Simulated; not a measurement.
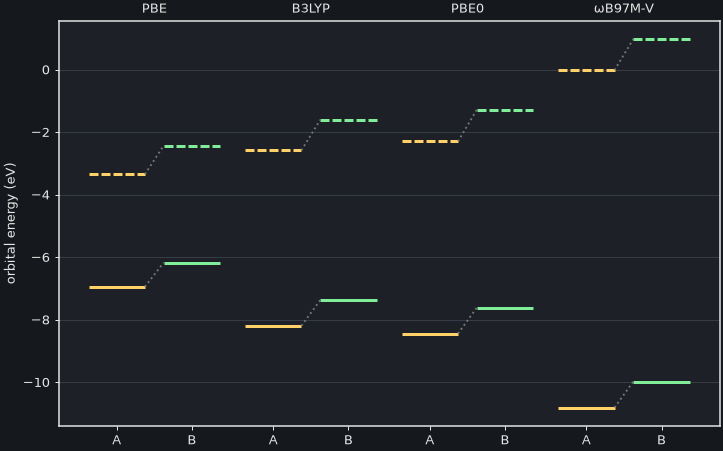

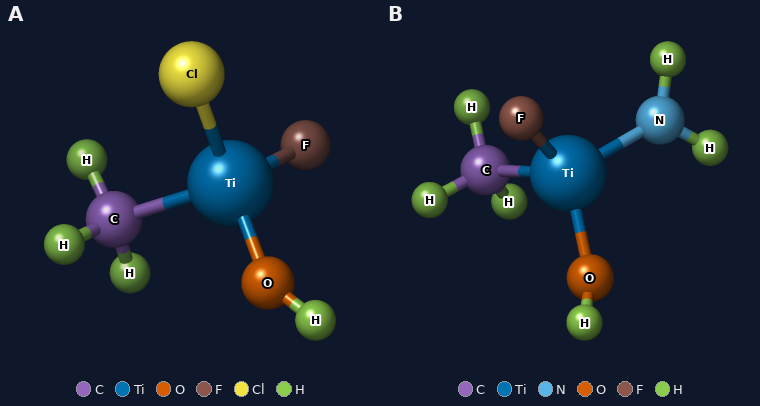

One change: A, CH₄ClFOTi (SMILES [CH3][Ti@@]([OH])([F])[Cl]), becomes B, CH₆FNOTi (SMILES [CH3][Ti@]([NH2])([OH])[F]). Cl on Ti is replaced by NH₂. HOMO (solid) and LUMO (dashed) computed in def2-TZVPP at PBE0-D4/def2-TZVP geometries, both minima by their frequencies, gas phase. Empty levels above zero depend strongly on the basis.

Q: What does the change do to HOMO and LUMO?

A: PBE: the HOMO rises by 0.77 eV, the LUMO rises by 0.91 eV, and the separation goes from 3.60 to 3.74 eV. B3LYP: the HOMO rises by 0.82 eV, the LUMO rises by 0.97 eV, and the separation goes from 5.61 to 5.77 eV. PBE0: the HOMO rises by 0.83 eV, the LUMO rises by 1.01 eV, and the separation goes from 6.15 to 6.33 eV. ωB97M-V: the HOMO rises by 0.83 eV, the LUMO rises by 0.99 eV, and the separation goes from 10.80 to 10.95 eV.

Q: Do the functionals agree on the effect?

A: They agree on the direction for both levels; the HOMO shift lies between 0.77 and 0.83 eV and the LUMO shift between 0.91 and 1.01 eV, while the separations themselves differ by up to 7.2 eV between functionals.
